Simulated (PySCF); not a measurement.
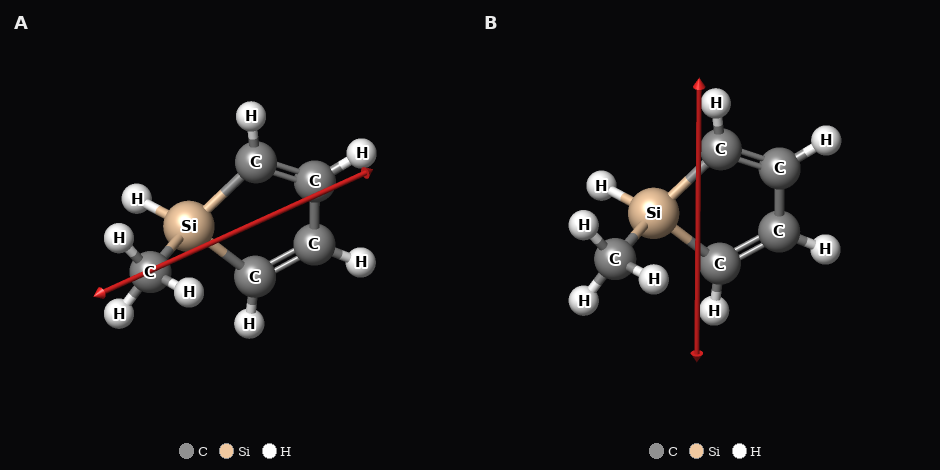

The double arrows show the directions of two transition dipoles from the ground state (lengths mean nothing). The computed structure is the end point of a GFN2-xTB optimisation. No frequency run is at hand to confirm it as a minimum. Level of theory: TDDFT CAM-B3LYP/def2-SVPD, vertical, gas phase, core orbitals frozen in the response (PySCF 2.14.0).

> One belongs to singlet state 1 and one to singlet state 5. Which is which?

A: state 5, 6.71 eV (185 nm), oscillator strength 0.037, of mixed character, with the largest part HOMO → LUMO+3 (weight 0.40).
B: state 1, 4.41 eV (281 nm), oscillator strength 0.054, mainly HOMO → LUMO (weight 0.98).

The geometry is semi-empirical. Around Si such bond lengths and angles can be off by a tenth of an ångström or more and by several degrees, and values that hang on the shape move with them.

Cost: the TDDFT CAM-B3LYP/def2-SVPD run behind this (14 atoms in its input) needed 45 s on one thread (processor not recorded).
